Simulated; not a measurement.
# CBrCl3 (charge +1): geometry relaxation

System: CBrCl3, charge +1, multiplicity 2.
Method: HF/STO-3G, UHF.

The geometry was optimised with HF/STO-3G. Figures and captions count atoms from 1; the log counts them from 0 in places.

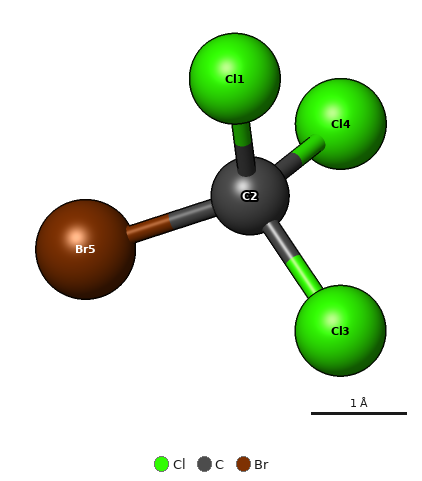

Fig. 1: The structure as given in the input (ball-and-stick view, seen at a tilt; atoms are numbered from 1 in the order of the input). Bond lengths as drawn: Br–C 1.92 Å and C–Cl 1.83 Å.

**Input**
```yaml
crystal:
  periodic: [false, false, false]
  atoms:
    - {symbol: Cl, position_ang: [0.190082, -0.512172, 1.742134]}
    - {symbol: C, position_ang: [0.001896, 0.002437, -0.000655]}
    - {symbol: Cl, position_ang: [-1.746837, 0.453133, -0.276987]}
    - {symbol: Cl, position_ang: [0.397189, -1.429299, -1.064341]}
    - {symbol: Br, position_ang: [1.157671, 1.485920, -0.400151]}
basis:
  gaussian: {orbitals: STO-3G}
total_charge: 1
magnetization: {spin_polarized: true, initial_magnetization: 1}
hamiltonian: {xc: hf}
relax: {}
```

Machine: 1 thread of Arm Neoverse V2, 24 GiB of memory available, shared host.

Run as:
```bash
dft run molecule.yaml --threads 1 --pin off --max-ram 3480MiB --events-out events.jsonl --progress --plain --runs-dir runs
```

**The program's output**
```
The last accepted step is kept in runs//last_step.txt (removed where the run ends without a failure and the disk answers)
Functional definition: HF
  name "HF"
  exchange = exact_x
  correlation = 0
600 factors; integrals over basis functions are off by at most 1.0e-5 eV
mean field evaluation 1: about -107352.3522 eV, gradient 3.2e1 eV
mean field evaluation 2: about -107352.4657 eV, gradient 3.2e1 eV
mean field evaluation 4: about -107360.6301 eV, gradient 1.7e0 eV
mean field evaluation 8: about -107360.7159 eV, gradient 3.1e-2 eV
mean field evaluation 16: about -107360.7158 eV, gradient 6.4e-2 eV
mean field evaluation 32: about -107360.7159 eV, gradient 3.0e-4 eV
mean field evaluation 64: about -107360.7159 eV, gradient 3.0e-3 eV
mean field evaluation 96: about -107360.7159 eV, gradient 3.2e-2 eV
mean field evaluation 128: about -107360.4923 eV, gradient 1.7e0 eV
mean field -107360.71588215 eV, -3945.4335369622 hartree, gradient 8.8e-12 eV, S^2 0.756041; 8 other end points of the search recorded, 0 dependent functions left out
the calculation of the forces begins
reference -107360.71588215 eV, -3945.4335369622 hartree; 46, 45 occupied and 4, 5 virtual orbitals, 600 factors
WARN: the results are in doubt because the forces break the atoms' symmetry
relax step   1: F+E_penalty+E_count = -107360.71588215 eV  Δ(F+E_penalty+E_count) = +0.000e0 eV  max|allowed force component| = 3.493e0 eV/Å  Δτ_max = 0.0000 Å  (493 SCF iters, accepted)
these checks for a lower state are left out or cut short: starts, cluster_reference, orbital_swaps, neighbouring_geometries, increment
600 factors; integrals over basis functions are off by at most 9.9e-6 eV
mean field evaluation 160: about -107360.9424 eV, gradient 8.5e-6 eV
mean field -107360.94240548 eV, -3945.4418615408 hartree, gradient 4.3e-8 eV, S^2 0.758085; 0 other end points of the search recorded, 0 dependent functions left out
the calculation of the forces begins
reference -107360.94240548 eV, -3945.4418615408 hartree; 46, 45 occupied and 4, 5 virtual orbitals, 600 factors
relax step   2: F+E_penalty+E_count = -107360.94240548 eV  Δ(F+E_penalty+E_count) = -2.265e-1 eV  max|allowed force component| = 1.116e0 eV/Å  Δτ_max = 0.1387 Å  (82 SCF iters, accepted)
these checks for a lower state are left out or cut short: starts, cluster_reference, orbital_swaps, neighbouring_geometries, increment
600 factors; integrals over basis functions are off by at most 9.0e-6 eV
mean field -107361.03866313 eV, -3945.4453989443 hartree, gradient 1.5e-7 eV, S^2 0.762317; 0 other end points of the search recorded, 0 dependent functions left out
the calculation of the forces begins
reference -107361.03866313 eV, -3945.4453989443 hartree; 46, 45 occupied and 4, 5 virtual orbitals, 600 factors
relax step   3: F+E_penalty+E_count = -107361.03866313 eV  Δ(F+E_penalty+E_count) = -9.626e-2 eV  max|allowed force component| = 6.443e-1 eV/Å  Δτ_max = 0.1055 Å  (81 SCF iters, accepted)
these checks for a lower state are left out or cut short: starts, cluster_reference, orbital_swaps, neighbouring_geometries, increment
600 factors; integrals over basis functions are off by at most 8.8e-6 eV
mean field evaluation 192: about -107361.0655 eV, gradient 2.3e-8 eV
mean field -107361.06545365 eV, -3945.4463834778 hartree, gradient 4.4e-8 eV, S^2 0.763051; 0 other end points of the search recorded, 0 dependent functions left out
the calculation of the forces begins
reference -107361.06545365 eV, -3945.4463834778 hartree; 46, 45 occupied and 4, 5 virtual orbitals, 600 factors
relax step   4: F+E_penalty+E_count = -107361.06545365 eV  Δ(F+E_penalty+E_count) = -2.679e-2 eV  max|allowed force component| = 3.811e-1 eV/Å  Δτ_max = 0.0253 Å  (85 SCF iters, accepted)
these checks for a lower state are left out or cut short: starts, cluster_reference, orbital_swaps, neighbouring_geometries, increment
600 factors; integrals over basis functions are off by at most 8.5e-6 eV
mean field -107361.07135005 eV, -3945.4466001665 hartree, gradient 3.0e-8 eV, S^2 0.764507; 0 other end points of the search recorded, 0 dependent functions left out
the calculation of the forces begins
reference -107361.07135005 eV, -3945.4466001665 hartree; 46, 45 occupied and 4, 5 virtual orbitals, 600 factors
relax step   5: F+E_penalty+E_count = -107361.07135005 eV  Δ(F+E_penalty+E_count) = -5.896e-3 eV  max|allowed force component| = 9.700e-2 eV/Å  Δτ_max = 0.0204 Å  (79 SCF iters, accepted)
these checks for a lower state are left out or cut short: starts, cluster_reference, orbital_swaps, neighbouring_geometries, increment
600 factors; integrals over basis functions are off by at most 8.6e-6 eV
mean field -107361.07202630 eV, -3945.4466250184 hartree, gradient 2.8e-8 eV, S^2 0.764100; 0 other end points of the search recorded, 0 dependent functions left out
the calculation of the forces begins
reference -107361.07202630 eV, -3945.4466250184 hartree; 46, 45 occupied and 4, 5 virtual orbitals, 600 factors
relax step   6: F+E_penalty+E_count = -107361.07202630 eV  Δ(F+E_penalty+E_count) = -6.763e-4 eV  max|allowed force component| = 6.565e-3 eV/Å  Δτ_max = 0.0070 Å  (70 SCF iters, accepted)
these checks for a lower state are left out or cut short: starts, cluster_reference, orbital_swaps, neighbouring_geometries, increment
600 factors; integrals over basis functions are off by at most 8.6e-6 eV
mean field -107361.07203623 eV, -3945.4466253831 hartree, gradient 1.7e-8 eV, S^2 0.764078; 0 other end points of the search recorded, 0 dependent functions left out
the calculation of the forces begins
reference -107361.07203623 eV, -3945.4466253831 hartree; 46, 45 occupied and 4, 5 virtual orbitals, 600 factors
relax step   7: F+E_penalty+E_count = -107361.07203623 eV  Δ(F+E_penalty+E_count) = -9.925e-6 eV  max|allowed force component| = 3.899e-3 eV/Å  Δτ_max = 0.0013 Å  (73 SCF iters, accepted)
600 factors; integrals over basis functions are off by at most 8.6e-6 eV
mean field evaluation 224: about -107360.9436 eV, gradient 1.1e-4 eV
mean field evaluation 256: about -107361.0580 eV, gradient 2.4e-1 eV
mean field evaluation 288: about -107361.0720 eV, gradient 1.8e-2 eV
```

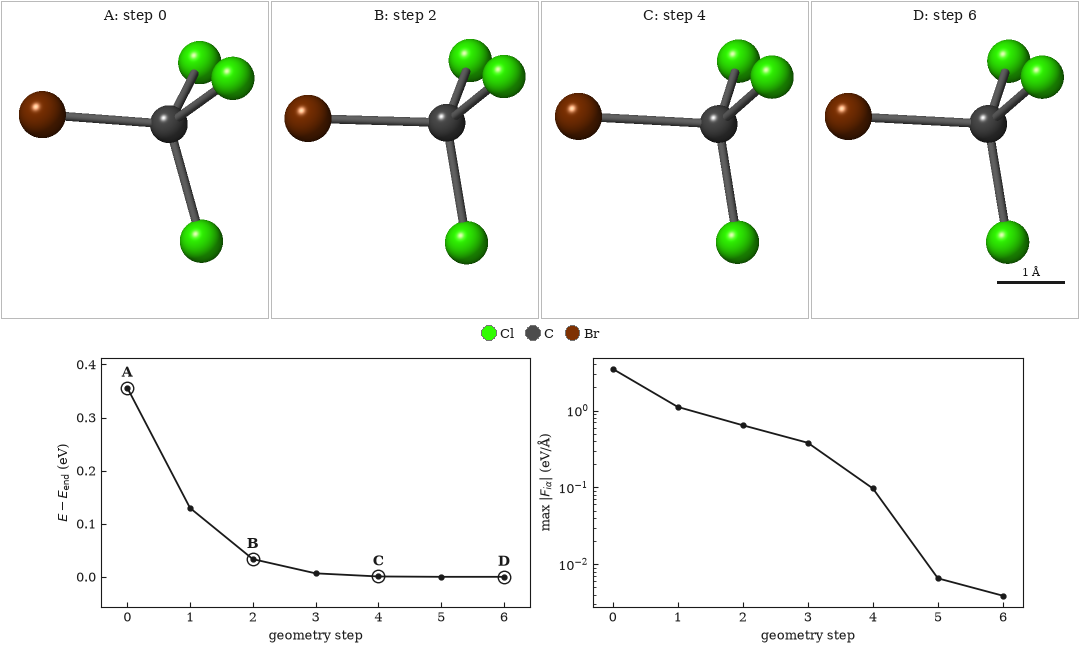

Fig. 2: Frames of the relaxation (ball-and-stick view, seen at a tilt) above the curves, on which the letters mark them (the first geometry is step 0 here and step 1 in the log).

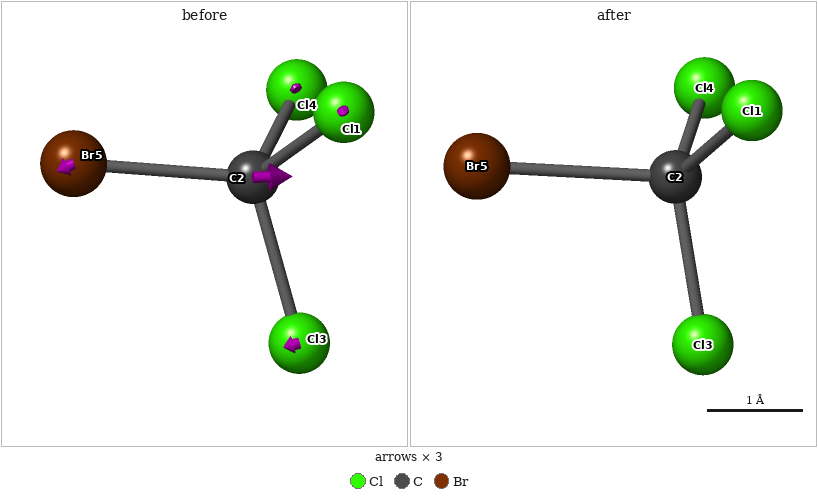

Fig. 3: Before (left) and after (right) the relaxation, at one scale (ball-and-stick view, seen at a tilt). The pink arrows give the displacements, magnified 3 times. Over 6 geometry steps the energy falls by 0.356 eV. The largest force component goes from 3.5 to 0.0039 eV/Å. C2 moves most after the best rigid fit: 0.14 Å. Largest moves by element: C 0.14 Å, Br 0.07 Å, Cl 0.06 Å. Among the contacts that change: C2–Br5 1.923 → 2.122 Å, C2–Cl4 1.827 → 1.794 Å, C2–Cl3 1.827 → 1.799 Å. Among the angles that change: Cl3–C2–Br5 110.7° → 103.2°, Cl1–C2–Cl3 108.2° → 113.3°, Cl1–C2–Br5 110.7° → 106.5°. (Atoms are counted from 1 in the order of the input.)

```
mean field -107361.07203623 eV, -3945.4466253831 hartree, gradient 6.4e-6 eV, S^2 0.764078; 4 other end points of the search recorded, 0 dependent functions left out
the calculation of the forces begins
reference -107361.07203623 eV, -3945.4466253831 hartree; 46, 45 occupied and 4, 5 virtual orbitals, 600 factors
Total energy: -107361.07203623 eV, -3945.4466253831 hartree
Atom 0 at     0.212827    -0.507166     1.759133 Å, force    -0.000256     0.000341    -0.003899 eV/Å
Atom 1 at    -0.071678    -0.113641     0.031849 Å, force     0.001330    -0.001824     0.000687 eV/Å
Atom 2 at    -1.728778     0.505495    -0.292767 Å, force     0.000107    -0.000155     0.000057 eV/Å
Atom 3 at     0.422185    -1.434259    -1.077829 Å, force    -0.000762     0.002561     0.002883 eV/Å
Atom 4 at     1.165445     1.549590    -0.420385 Å, force    -0.000419    -0.000922     0.000272 eV/Å
Dipole moment:     0.417333     0.531807    -0.142992 e Å
```

**Trajectory as extended XYZ (Å, eV, eV/Å), 7 frames, from step=1 to step=7**
```
5
Properties=species:S:1:pos:R:3:forces:R:3 step=1 energy=-107360.71588
Cl    0.1901   -0.5122    1.7421    0.2374   0.4144  -0.3129
C     0.0019    0.0024   -0.0007   -2.2856  -3.4932   0.9735
Cl   -1.7468    0.4531   -0.2770    0.5200   0.5069  -0.1273
Cl    0.3972   -1.4293   -1.0643    0.2119   0.5292   0.0375
Br    1.1577    1.4859   -0.4002    1.3163   2.0427  -0.5708
5
Properties=species:S:1:pos:R:3:forces:R:3 step=2 energy=-107360.94240
Cl    0.2396   -0.4913    1.7946   -0.3292  -0.1260  -0.7748
C    -0.0569   -0.1181    0.0345   -0.5945  -0.7385   0.1968
Cl   -1.7230    0.5674   -0.3125    0.5216  -0.5903   0.2316
Cl    0.4542   -1.4410   -1.1119   -0.4346   0.3385   0.6490
Br    1.0861    1.4830   -0.4046    0.8368   1.1163  -0.3025
5
Properties=species:S:1:pos:R:3:forces:R:3 step=3 energy=-107361.03866
Cl    0.2075   -0.5277    1.7775    0.0174   0.2567  -0.6443
C    -0.0430   -0.1020    0.0302   -0.6401  -0.5009   0.1159
Cl   -1.7270    0.5236   -0.2986    0.6164  -0.2210   0.1177
Cl    0.4184   -1.4619   -1.0812   -0.0574   0.5871   0.3661
Br    1.1442    1.5679   -0.4280    0.0637  -0.1219   0.0446
5
Properties=species:S:1:pos:R:3:forces:R:3 step=4 energy=-107361.06545
Cl    0.2124   -0.5133    1.7649   -0.0112   0.1064  -0.2578
C    -0.0614   -0.1052    0.0299   -0.3350  -0.2317   0.0507
Cl   -1.7361    0.5090   -0.2945    0.3811  -0.1021   0.0615
Cl    0.4222   -1.4426   -1.0789   -0.0408   0.2374   0.1420
Br    1.1629    1.5521   -0.4214    0.0058  -0.0099   0.0036
5
Properties=species:S:1:pos:R:3:forces:R:3 step=5 energy=-107361.07135
Cl    0.2151   -0.5038    1.7600   -0.0254  -0.0394   0.0119
C    -0.0765   -0.1186    0.0331    0.0970   0.0914  -0.0227
Cl   -1.7288    0.5074   -0.2934   -0.0439  -0.0200   0.0033
Cl    0.4247   -1.4319   -1.0801   -0.0252  -0.0400   0.0103
Br    1.1654    1.5470   -0.4195   -0.0025   0.0080  -0.0028
5
Properties=species:S:1:pos:R:3:forces:R:3 step=6 energy=-107361.07203
Cl    0.2128   -0.5067    1.7590   -0.0007  -0.0004  -0.0028
C    -0.0721   -0.1133    0.0317    0.0039  -0.0054   0.0020
Cl   -1.7297    0.5045   -0.2925    0.0044   0.0043  -0.0011
Cl    0.4222   -1.4338   -1.0780   -0.0011   0.0013   0.0024
Br    1.1667    1.5492   -0.4202   -0.0066   0.0001  -0.0005
5
Properties=species:S:1:pos:R:3:forces:R:3 step=7 energy=-107361.07204
Cl    0.2128   -0.5072    1.7591   -0.0003   0.0003  -0.0039
C    -0.0717   -0.1136    0.0318    0.0013  -0.0018   0.0007
Cl   -1.7288    0.5055   -0.2928    0.0001  -0.0002   0.0001
Cl    0.4222   -1.4343   -1.0778   -0.0008   0.0026   0.0029
Br    1.1654    1.5496   -0.4204   -0.0004  -0.0009   0.0003
```

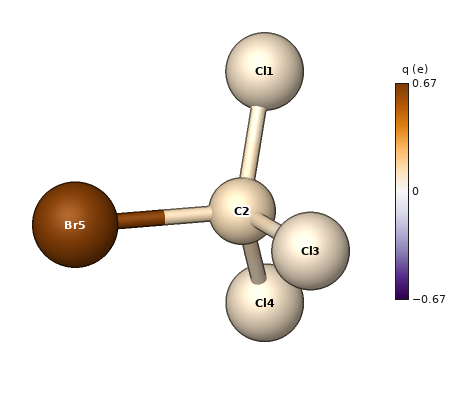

Fig. 4: Mulliken charges, as the colour of each atom (ball-and-stick view, seen at a tilt; atoms are numbered from 1 in the order of the input). By element: Cl +0.08, C +0.12 and Br +0.64 e.

**Key numbers**

| quantity | value |
| --- | --- |
| outcome | converged |
| total energy | −3945.446625 hartree |
| basis functions | 50 |
| largest force | 0.004 eV/Å |
| ⟨S²⟩ | 0.764 |
| SCF solution under orbital rotations | stable |
| wall time | 32 s |
| peak memory | 0.26 GiB |
